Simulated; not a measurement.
**Molecular dynamics of C4H12AlF (part 1 of 5)**

- system: C4H12AlF
- method: RHF/6-31G*

It belongs to a series of runs on one base structure; here: dynamics from the highest image of the converged band. Figures and captions count atoms from 1; the log counts them from 0 in places.

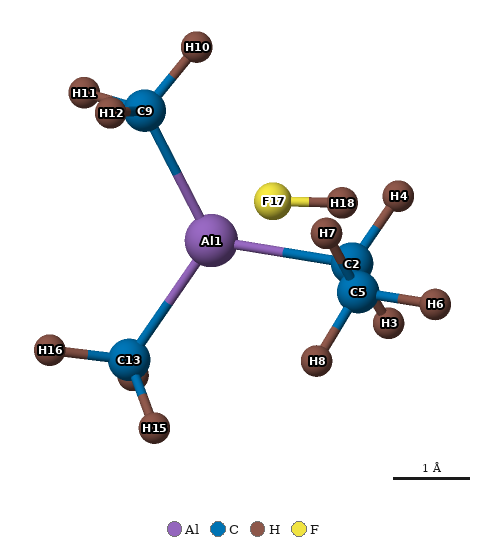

Fig. 1: The starting structure (ball-and-stick view, seen at a tilt; atoms are numbered from 1 in the order of the input). Sticks mark near contacts. Bond lengths as drawn: Al–C 1.98 to 2.00 Å, C–C 1.54 Å, C–H 1.09 Å and F–H 0.92 Å.

Input file
```yaml
crystal:
  periodic: [false, false, false]
  atoms:
    - { symbol: Al, position_ang: [-0.009836, -0.127823, 0.176498] }
    - { symbol: C, position_ang: [0.07001, 0.057285, 2.171189] }
    - { symbol: H, position_ang: [-0.848727, -0.324903, 2.624971] }
    - { symbol: H, position_ang: [0.879416, -0.553763, 2.582496] }
    - { symbol: C, position_ang: [0.276168, 1.505004, 2.658464] }
    - { symbol: H, position_ang: [0.311224, 1.576217, 3.742908] }
    - { symbol: H, position_ang: [1.20632, 1.922341, 2.280823] }
    - { symbol: H, position_ang: [-0.52798, 2.155141, 2.322388] }
    - { symbol: C, position_ang: [1.691562, -0.087279, -0.842847] }
    - { symbol: H, position_ang: [2.515928, -0.565443, -0.315464] }
    - { symbol: H, position_ang: [1.605057, -0.57218, -1.814215] }
    - { symbol: H, position_ang: [2.004469, 0.93896, -1.039422] }
    - { symbol: C, position_ang: [-1.730653, 0.258779, -0.737771] }
    - { symbol: H, position_ang: [-2.315685, -0.645325, -0.907334] }
    - { symbol: H, position_ang: [-2.361938, 0.92877, -0.155437] }
    - { symbol: H, position_ang: [-1.587765, 0.721536, -1.712594] }
    - { symbol: F, position_ang: [-0.199374, -2.285138, 0.420108] }
    - { symbol: H, position_ang: [-0.137498, -2.471979, 1.318937] }
basis:
  gaussian: { orbitals: "6-31G*" }
hamiltonian:
  xc: hf
md:
  timestep: 0.5
  n_steps: 200
  ensemble: nve
  temperature: 100.0
  initial_velocities: maxwell_boltzmann
  seed: 6957
```

Machine: 2 threads of AMD EPYC (Zen 3), 32 GiB of memory available, shared host.

Command:
```bash
dft run input.yaml --threads 2 --pin off --max-ram 3072MiB --backend cpu --events-out ev --progress --plain --runs-dir out
```

Log
```
Engine: dft, x86_64-unknown-linux-gnu
Functional definition: HF
  exchange = exact_x
  correlation = 0
1374 factors; integrals over basis functions are off by at most 4.1e-4 eV
mean field evaluation 1: about -13595.9824 eV, gradient 4.1e1 eV
mean field evaluation 2: about -13596.0515 eV, gradient 4.1e1 eV
mean field evaluation 4: about -13600.2293 eV, gradient 3.4e0 eV
mean field evaluation 8: about -13600.2700 eV, gradient 2.0e-1 eV
mean field -13600.27011746 eV, -499.8007082225 hartree, gradient 2.0e-5 eV, S^2 0.000000; 0 other end points of the search recorded, 0 dependent functions left out
the calculation of the forces begins
reference -13600.27011746 eV, -499.8007082225 hartree; 29, 29 occupied and 89, 89 virtual orbitals, 1374 factors
md step     0: t =     0.00 fs  T =   100.0 K  F+E_penalty+E_count = -13600.27011746 eV  E_kin = 0.206816 eV  conserved = -13600.06330146 eV  (32 SCF iters)
these checks for a lower state are left out or cut short: starts, cluster_reference, orbital_swaps, neighbouring_geometries, increment
1374 factors; integrals over basis functions are off by at most 4.0e-4 eV
mean field evaluation 16: about -13600.2660 eV, gradient 1.5e-3 eV
mean field -13600.26602085 eV, -499.8005576750 hartree, gradient 1.5e-5 eV, S^2 0.000000; 0 other end points of the search recorded, 0 dependent functions left out
the calculation of the forces begins
reference -13600.26602085 eV, -499.8005576750 hartree; 29, 29 occupied and 89, 89 virtual orbitals, 1374 factors
md step     1: t =     0.50 fs  T =    98.0 K  F+E_penalty+E_count = -13600.26602085 eV  E_kin = 0.202781 eV  conserved = -13600.06323952 eV  (25 SCF iters)
[... from here on the SCF iterations and repeated set-up lines of each step are left out, up to the last step ...]
md step     2: t =     1.00 fs  T =    92.8 K  F+E_penalty+E_count = -13600.25499950 eV  E_kin = 0.191933 eV  conserved = -13600.06306617 eV  (24 SCF iters)
md step     3: t =     1.50 fs  T =    85.6 K  F+E_penalty+E_count = -13600.23978069 eV  E_kin = 0.176940 eV  conserved = -13600.06284058 eV  (24 SCF iters)
md step     4: t =     2.00 fs  T =    78.0 K  F+E_penalty+E_count = -13600.22389741 eV  E_kin = 0.161254 eV  conserved = -13600.06264297 eV  (24 SCF iters)
md step     5: t =     2.50 fs  T =    71.5 K  F+E_penalty+E_count = -13600.21044279 eV  E_kin = 0.147901 eV  conserved = -13600.06254134 eV  (24 SCF iters)
md step     6: t =     3.00 fs  T =    66.9 K  F+E_penalty+E_count = -13600.20101995 eV  E_kin = 0.138459 eV  conserved = -13600.06256100 eV  (24 SCF iters)
md step     7: t =     3.50 fs  T =    64.1 K  F+E_penalty+E_count = -13600.19534776 eV  E_kin = 0.132672 eV  conserved = -13600.06267531 eV  (24 SCF iters)
md step     8: t =     4.00 fs  T =    62.3 K  F+E_penalty+E_count = -13600.19166444 eV  E_kin = 0.128842 eV  conserved = -13600.06282216 eV  (25 SCF iters)
md step     9: t =     4.50 fs  T =    60.3 K  F+E_penalty+E_count = -13600.18767943 eV  E_kin = 0.124744 eV  conserved = -13600.06293528 eV  (25 SCF iters)
md step    10: t =     5.00 fs  T =    57.4 K  F+E_penalty+E_count = -13600.18160370 eV  E_kin = 0.118633 eV  conserved = -13600.06297070 eV  (25 SCF iters)
md step    11: t =     5.50 fs  T =    53.2 K  F+E_penalty+E_count = -13600.17284906 eV  E_kin = 0.109931 eV  conserved = -13600.06291776 eV  (25 SCF iters)
md step    12: t =     6.00 fs  T =    48.1 K  F+E_penalty+E_count = -13600.16221289 eV  E_kin = 0.099417 eV  conserved = -13600.06279604 eV  (24 SCF iters)
md step    13: t =     6.50 fs  T =    43.0 K  F+E_penalty+E_count = -13600.15158193 eV  E_kin = 0.088936 eV  conserved = -13600.06264543 eV  (25 SCF iters)
md step    14: t =     7.00 fs  T =    39.1 K  F+E_penalty+E_count = -13600.14330845 eV  E_kin = 0.080795 eV  conserved = -13600.06251300 eV  (24 SCF iters)
md step    15: t =     7.50 fs  T =    37.2 K  F+E_penalty+E_count = -13600.13945940 eV  E_kin = 0.077017 eV  conserved = -13600.06244237 eV  (24 SCF iters)
md step    16: t =     8.00 fs  T =    38.0 K  F+E_penalty+E_count = -13600.14113544 eV  E_kin = 0.078676 eV  conserved = -13600.06245953 eV  (24 SCF iters)
md step    17: t =     8.50 fs  T =    41.3 K  F+E_penalty+E_count = -13600.14805701 eV  E_kin = 0.085491 eV  conserved = -13600.06256615 eV  (24 SCF iters)
md step    18: t =     9.00 fs  T =    46.3 K  F+E_penalty+E_count = -13600.15854044 eV  E_kin = 0.095803 eV  conserved = -13600.06273740 eV  (24 SCF iters)
md step    19: t =     9.50 fs  T =    51.7 K  F+E_penalty+E_count = -13600.16989363 eV  E_kin = 0.106966 eV  conserved = -13600.06292755 eV  (24 SCF iters)
md step    20: t =    10.00 fs  T =    56.1 K  F+E_penalty+E_count = -13600.17914055 eV  E_kin = 0.116059 eV  conserved = -13600.06308158 eV  (24 SCF iters)
md step    21: t =    10.50 fs  T =    58.4 K  F+E_penalty+E_count = -13600.18388988 eV  E_kin = 0.120740 eV  conserved = -13600.06315027 eV  (25 SCF iters)
md step    22: t =    11.00 fs  T =    58.0 K  F+E_penalty+E_count = -13600.18310255 eV  E_kin = 0.119995 eV  conserved = -13600.06310721 eV  (25 SCF iters)
md step    23: t =    11.50 fs  T =    55.4 K  F+E_penalty+E_count = -13600.17749332 eV  E_kin = 0.114531 eV  conserved = -13600.06296214 eV  (25 SCF iters)
md step    24: t =    12.00 fs  T =    51.5 K  F+E_penalty+E_count = -13600.16935986 eV  E_kin = 0.106595 eV  conserved = -13600.06276449 eV  (25 SCF iters)
md step    25: t =    12.50 fs  T =    48.0 K  F+E_penalty+E_count = -13600.16180172 eV  E_kin = 0.099213 eV  conserved = -13600.06258880 eV  (33 SCF iters)
md step    26: t =    13.00 fs  T =    46.0 K  F+E_penalty+E_count = -13600.15756201 eV  E_kin = 0.095058 eV  conserved = -13600.06250394 eV  (24 SCF iters)
md step    27: t =    13.50 fs  T =    46.1 K  F+E_penalty+E_count = -13600.15796279 eV  E_kin = 0.095421 eV  conserved = -13600.06254199 eV  (24 SCF iters)
md step    28: t =    14.00 fs  T =    48.2 K  F+E_penalty+E_count = -13600.16242121 eV  E_kin = 0.099741 eV  conserved = -13600.06268055 eV  (24 SCF iters)
md step    29: t =    14.50 fs  T =    51.2 K  F+E_penalty+E_count = -13600.16878406 eV  E_kin = 0.105928 eV  conserved = -13600.06285654 eV  (25 SCF iters)
md step    30: t =    15.00 fs  T =    53.8 K  F+E_penalty+E_count = -13600.17429895 eV  E_kin = 0.111303 eV  conserved = -13600.06299629 eV  (25 SCF iters)
md step    31: t =    15.50 fs  T =    55.0 K  F+E_penalty+E_count = -13600.17676334 eV  E_kin = 0.113718 eV  conserved = -13600.06304540 eV  (25 SCF iters)
md step    32: t =    16.00 fs  T =    54.3 K  F+E_penalty+E_count = -13600.17537570 eV  E_kin = 0.112387 eV  conserved = -13600.06298828 eV  (25 SCF iters)
md step    33: t =    16.50 fs  T =    52.3 K  F+E_penalty+E_count = -13600.17099664 eV  E_kin = 0.108148 eV  conserved = -13600.06284849 eV  (25 SCF iters)
md step    34: t =    17.00 fs  T =    49.9 K  F+E_penalty+E_count = -13600.16578998 eV  E_kin = 0.103112 eV  conserved = -13600.06267775 eV  (25 SCF iters)
md step    35: t =    17.50 fs  T =    48.3 K  F+E_penalty+E_count = -13600.16241432 eV  E_kin = 0.099877 eV  conserved = -13600.06253724 eV  (24 SCF iters)
md step    36: t =    18.00 fs  T =    48.6 K  F+E_penalty+E_count = -13600.16306330 eV  E_kin = 0.100587 eV  conserved = -13600.06247647 eV  (24 SCF iters)
md step    37: t =    18.50 fs  T =    51.3 K  F+E_penalty+E_count = -13600.16868678 eV  E_kin = 0.106170 eV  conserved = -13600.06251719 eV  (24 SCF iters)
md step    38: t =    19.00 fs  T =    56.1 K  F+E_penalty+E_count = -13600.17864847 eV  E_kin = 0.116002 eV  conserved = -13600.06264669 eV  (24 SCF iters)
md step    39: t =    19.50 fs  T =    61.9 K  F+E_penalty+E_count = -13600.19091653 eV  E_kin = 0.128091 eV  conserved = -13600.06282518 eV  (25 SCF iters)
md step    40: t =    20.00 fs  T =    67.5 K  F+E_penalty+E_count = -13600.20269047 eV  E_kin = 0.139691 eV  conserved = -13600.06299908 eV  (25 SCF iters)
md step    41: t =    20.50 fs  T =    71.6 K  F+E_penalty+E_count = -13600.21124754 eV  E_kin = 0.148131 eV  conserved = -13600.06311685 eV  (25 SCF iters)
md step    42: t =    21.00 fs  T =    73.3 K  F+E_penalty+E_count = -13600.21475472 eV  E_kin = 0.151612 eV  conserved = -13600.06314321 eV  (25 SCF iters)
md step    43: t =    21.50 fs  T =    72.4 K  F+E_penalty+E_count = -13600.21282169 eV  E_kin = 0.149752 eV  conserved = -13600.06306948 eV  (24 SCF iters)
md step    44: t =    22.00 fs  T =    69.5 K  F+E_penalty+E_count = -13600.20662912 eV  E_kin = 0.143711 eV  conserved = -13600.06291843 eV  (25 SCF iters)
md step    45: t =    22.50 fs  T =    65.7 K  F+E_penalty+E_count = -13600.19855421 eV  E_kin = 0.135812 eV  conserved = -13600.06274220 eV  (25 SCF iters)
md step    46: t =    23.00 fs  T =    62.3 K  F+E_penalty+E_count = -13600.19135182 eV  E_kin = 0.128746 eV  conserved = -13600.06260590 eV  (25 SCF iters)
md step    47: t =    23.50 fs  T =    60.2 K  F+E_penalty+E_count = -13600.18714851 eV  E_kin = 0.124588 eV  conserved = -13600.06256094 eV  (24 SCF iters)
md step    48: t =    24.00 fs  T =    60.0 K  F+E_penalty+E_count = -13600.18665043 eV  E_kin = 0.124029 eV  conserved = -13600.06262192 eV  (25 SCF iters)
md step    49: t =    24.50 fs  T =    61.0 K  F+E_penalty+E_count = -13600.18892072 eV  E_kin = 0.126161 eV  conserved = -13600.06275940 eV  (25 SCF iters)
md step    50: t =    25.00 fs  T =    62.3 K  F+E_penalty+E_count = -13600.19182801 eV  E_kin = 0.128913 eV  conserved = -13600.06291506 eV  (25 SCF iters)
md step    51: t =    25.50 fs  T =    62.8 K  F+E_penalty+E_count = -13600.19294376 eV  E_kin = 0.129916 eV  conserved = -13600.06302782 eV  (23 SCF iters)
md step    52: t =    26.00 fs  T =    61.6 K  F+E_penalty+E_count = -13600.19049358 eV  E_kin = 0.127437 eV  conserved = -13600.06305658 eV  (33 SCF iters)
md step    53: t =    26.50 fs  T =    58.5 K  F+E_penalty+E_count = -13600.18400942 eV  E_kin = 0.121018 eV  conserved = -13600.06299130 eV  (25 SCF iters)
md step    54: t =    27.00 fs  T =    54.0 K  F+E_penalty+E_count = -13600.17449895 eV  E_kin = 0.111646 eV  conserved = -13600.06285301 eV  (25 SCF iters)
md step    55: t =    27.50 fs  T =    49.0 K  F+E_penalty+E_count = -13600.16411981 eV  E_kin = 0.101433 eV  conserved = -13600.06268651 eV  (24 SCF iters)
md step    56: t =    28.00 fs  T =    44.9 K  F+E_penalty+E_count = -13600.15547618 eV  E_kin = 0.092929 eV  conserved = -13600.06254684 eV  (24 SCF iters)
md step    57: t =    28.50 fs  T =    42.7 K  F+E_penalty+E_count = -13600.15075401 eV  E_kin = 0.088272 eV  conserved = -13600.06248163 eV  (24 SCF iters)
md step    58: t =    29.00 fs  T =    42.8 K  F+E_penalty+E_count = -13600.15097035 eV  E_kin = 0.088455 eV  conserved = -13600.06251562 eV  (24 SCF iters)
md step    59: t =    29.50 fs  T =    44.9 K  F+E_penalty+E_count = -13600.15558890 eV  E_kin = 0.092948 eV  conserved = -13600.06264080 eV  (24 SCF iters)
md step    60: t =    30.00 fs  T =    48.3 K  F+E_penalty+E_count = -13600.16264716 eV  E_kin = 0.099829 eV  conserved = -13600.06281858 eV  (24 SCF iters)
md step    61: t =    30.50 fs  T =    51.4 K  F+E_penalty+E_count = -13600.16936814 eV  E_kin = 0.106377 eV  conserved = -13600.06299103 eV  (24 SCF iters)
md step    62: t =    31.00 fs  T =    53.2 K  F+E_penalty+E_count = -13600.17307488 eV  E_kin = 0.109976 eV  conserved = -13600.06309855 eV  (25 SCF iters)
md step    63: t =    31.50 fs  T =    52.7 K  F+E_penalty+E_count = -13600.17212402 eV  E_kin = 0.109024 eV  conserved = -13600.06309979 eV  (25 SCF iters)
md step    64: t =    32.00 fs  T =    50.1 K  F+E_penalty+E_count = -13600.16654306 eV  E_kin = 0.103554 eV  conserved = -13600.06298919 eV  (25 SCF iters)
md step    65: t =    32.50 fs  T =    46.1 K  F+E_penalty+E_count = -13600.15810304 eV  E_kin = 0.095299 eV  conserved = -13600.06280406 eV  (24 SCF iters)
md step    66: t =    33.00 fs  T =    42.1 K  F+E_penalty+E_count = -13600.14971827 eV  E_kin = 0.087102 eV  conserved = -13600.06261606 eV  (24 SCF iters)
md step    67: t =    33.50 fs  T =    39.6 K  F+E_penalty+E_count = -13600.14432724 eV  E_kin = 0.081824 eV  conserved = -13600.06250276 eV  (24 SCF iters)
md step    68: t =    34.00 fs  T =    39.3 K  F+E_penalty+E_count = -13600.14369695 eV  E_kin = 0.081186 eV  conserved = -13600.06251106 eV  (24 SCF iters)
md step    69: t =    34.50 fs  T =    41.1 K  F+E_penalty+E_count = -13600.14770478 eV  E_kin = 0.085071 eV  conserved = -13600.06263356 eV  (24 SCF iters)
md step    70: t =    35.00 fs  T =    44.3 K  F+E_penalty+E_count = -13600.15445037 eV  E_kin = 0.091636 eV  conserved = -13600.06281398 eV  (24 SCF iters)
md step    71: t =    35.50 fs  T =    47.5 K  F+E_penalty+E_count = -13600.16111780 eV  E_kin = 0.098141 eV  conserved = -13600.06297697 eV  (25 SCF iters)
md step    72: t =    36.00 fs  T =    49.4 K  F+E_penalty+E_count = -13600.16513840 eV  E_kin = 0.102076 eV  conserved = -13600.06306283 eV  (25 SCF iters)
md step    73: t =    36.50 fs  T =    49.4 K  F+E_penalty+E_count = -13600.16512764 eV  E_kin = 0.102080 eV  conserved = -13600.06304790 eV  (25 SCF iters)
md step    74: t =    37.00 fs  T =    47.5 K  F+E_penalty+E_count = -13600.16127423 eV  E_kin = 0.098329 eV  conserved = -13600.06294566 eV  (25 SCF iters)
md step    75: t =    37.50 fs  T =    44.7 K  F+E_penalty+E_count = -13600.15514519 eV  E_kin = 0.092349 eV  conserved = -13600.06279586 eV  (25 SCF iters)
md step    76: t =    38.00 fs  T =    41.8 K  F+E_penalty+E_count = -13600.14906829 eV  E_kin = 0.086419 eV  conserved = -13600.06264935 eV  (24 SCF iters)
md step    77: t =    38.50 fs  T =    40.0 K  F+E_penalty+E_count = -13600.14533230 eV  E_kin = 0.082780 eV  conserved = -13600.06255275 eV  (24 SCF iters)
md step    78: t =    39.00 fs  T =    40.1 K  F+E_penalty+E_count = -13600.14545014 eV  E_kin = 0.082915 eV  conserved = -13600.06253559 eV  (24 SCF iters)
md step    79: t =    39.50 fs  T =    42.1 K  F+E_penalty+E_count = -13600.14969044 eV  E_kin = 0.087088 eV  conserved = -13600.06260258 eV  (24 SCF iters)
md step    80: t =    40.00 fs  T =    45.6 K  F+E_penalty+E_count = -13600.15700197 eV  E_kin = 0.094269 eV  conserved = -13600.06273290 eV  (32 SCF iters)
md step    81: t =    40.50 fs  T =    49.5 K  F+E_penalty+E_count = -13600.16534318 eV  E_kin = 0.102457 eV  conserved = -13600.06288620 eV  (24 SCF iters)
md step    82: t =    41.00 fs  T =    52.9 K  F+E_penalty+E_count = -13600.17232022 eV  E_kin = 0.109307 eV  conserved = -13600.06301335 eV  (24 SCF iters)
md step    83: t =    41.50 fs  T =    54.6 K  F+E_penalty+E_count = -13600.17596228 eV  E_kin = 0.112893 eV  conserved = -13600.06306965 eV  (23 SCF iters)
md step    84: t =    42.00 fs  T =    54.3 K  F+E_penalty+E_count = -13600.17542087 eV  E_kin = 0.112392 eV  conserved = -13600.06302931 eV  (24 SCF iters)
md step    85: t =    42.50 fs  T =    52.4 K  F+E_penalty+E_count = -13600.17136116 eV  E_kin = 0.108462 eV  conserved = -13600.06289911 eV  (24 SCF iters)
md step    86: t =    43.00 fs  T =    49.9 K  F+E_penalty+E_count = -13600.16584193 eV  E_kin = 0.103120 eV  conserved = -13600.06272236 eV  (24 SCF iters)
md step    87: t =    43.50 fs  T =    47.9 K  F+E_penalty+E_count = -13600.16162665 eV  E_kin = 0.099059 eV  conserved = -13600.06256779 eV  (24 SCF iters)
md step    88: t =    44.00 fs  T =    47.7 K  F+E_penalty+E_count = -13600.16111878 eV  E_kin = 0.098618 eV  conserved = -13600.06250067 eV  (24 SCF iters)
md step    89: t =    44.50 fs  T =    49.7 K  F+E_penalty+E_count = -13600.16536080 eV  E_kin = 0.102810 eV  conserved = -13600.06255103 eV  (24 SCF iters)
md step    90: t =    45.00 fs  T =    53.6 K  F+E_penalty+E_count = -13600.17357196 eV  E_kin = 0.110873 eV  conserved = -13600.06269906 eV  (24 SCF iters)
md step    91: t =    45.50 fs  T =    58.3 K  F+E_penalty+E_count = -13600.18344825 eV  E_kin = 0.120562 eV  conserved = -13600.06288600 eV  (25 SCF iters)
md step    92: t =    46.00 fs  T =    62.4 K  F+E_penalty+E_count = -13600.19206417 eV  E_kin = 0.129022 eV  conserved = -13600.06304233 eV  (25 SCF iters)
md step    93: t =    46.50 fs  T =    64.7 K  F+E_penalty+E_count = -13600.19695328 eV  E_kin = 0.133837 eV  conserved = -13600.06311591 eV  (25 SCF iters)
md step    94: t =    47.00 fs  T =    64.7 K  F+E_penalty+E_count = -13600.19693400 eV  E_kin = 0.133846 eV  conserved = -13600.06308765 eV  (25 SCF iters)
md step    95: t =    47.50 fs  T =    62.6 K  F+E_penalty+E_count = -13600.19242145 eV  E_kin = 0.129447 eV  conserved = -13600.06297404 eV  (25 SCF iters)
md step    96: t =    48.00 fs  T =    59.2 K  F+E_penalty+E_count = -13600.18517542 eV  E_kin = 0.122356 eV  conserved = -13600.06281947 eV  (25 SCF iters)
md step    97: t =    48.50 fs  T =    55.6 K  F+E_penalty+E_count = -13600.17760697 eV  E_kin = 0.114927 eV  conserved = -13600.06268030 eV  (25 SCF iters)
md step    98: t =    49.00 fs  T =    52.8 K  F+E_penalty+E_count = -13600.17189245 eV  E_kin = 0.109287 eV  conserved = -13600.06260540 eV  (24 SCF iters)
md step    99: t =    49.50 fs  T =    51.5 K  F+E_penalty+E_count = -13600.16920566 eV  E_kin = 0.106587 eV  conserved = -13600.06261856 eV  (24 SCF iters)
md step   100: t =    50.00 fs  T =    51.6 K  F+E_penalty+E_count = -13600.16934258 eV  E_kin = 0.106632 eV  conserved = -13600.06271072 eV  (24 SCF iters)
md step   101: t =    50.50 fs  T =    52.2 K  F+E_penalty+E_count = -13600.17086059 eV  E_kin = 0.108016 eV  conserved = -13600.06284491 eV  (24 SCF iters)
md step   102: t =    51.00 fs  T =    52.6 K  F+E_penalty+E_count = -13600.17165537 eV  E_kin = 0.108684 eV  conserved = -13600.06297156 eV  (24 SCF iters)
md step   103: t =    51.50 fs  T =    51.6 K  F+E_penalty+E_count = -13600.16974883 eV  E_kin = 0.106705 eV  conserved = -13600.06304358 eV  (24 SCF iters)
md step   104: t =    52.00 fs  T =    48.8 K  F+E_penalty+E_count = -13600.16403176 eV  E_kin = 0.101001 eV  conserved = -13600.06303055 eV  (24 SCF iters)
md step   105: t =    52.50 fs  T =    44.4 K  F+E_penalty+E_count = -13600.15474092 eV  E_kin = 0.091813 eV  conserved = -13600.06292763 eV  (23 SCF iters)
md step   106: t =    53.00 fs  T =    39.1 K  F+E_penalty+E_count = -13600.14352364 eV  E_kin = 0.080763 eV  conserved = -13600.06276022 eV  (24 SCF iters)
md step   107: t =    53.50 fs  T =    34.1 K  F+E_penalty+E_count = -13600.13302515 eV  E_kin = 0.070445 eV  conserved = -13600.06258013 eV  (33 SCF iters)
md step   108: t =    54.00 fs  T =    30.8 K  F+E_penalty+E_count = -13600.12607019 eV  E_kin = 0.063620 eV  conserved = -13600.06244989 eV  (24 SCF iters)
md step   109: t =    54.50 fs  T =    30.1 K  F+E_penalty+E_count = -13600.12469325 eV  E_kin = 0.062276 eV  conserved = -13600.06241730 eV  (24 SCF iters)
```

The run behind this (18 atoms in its input) took 8.8 min of wall time on 2 threads of AMD EPYC 7R43 (Zen 3). The machine was shared, and the program was a development build.
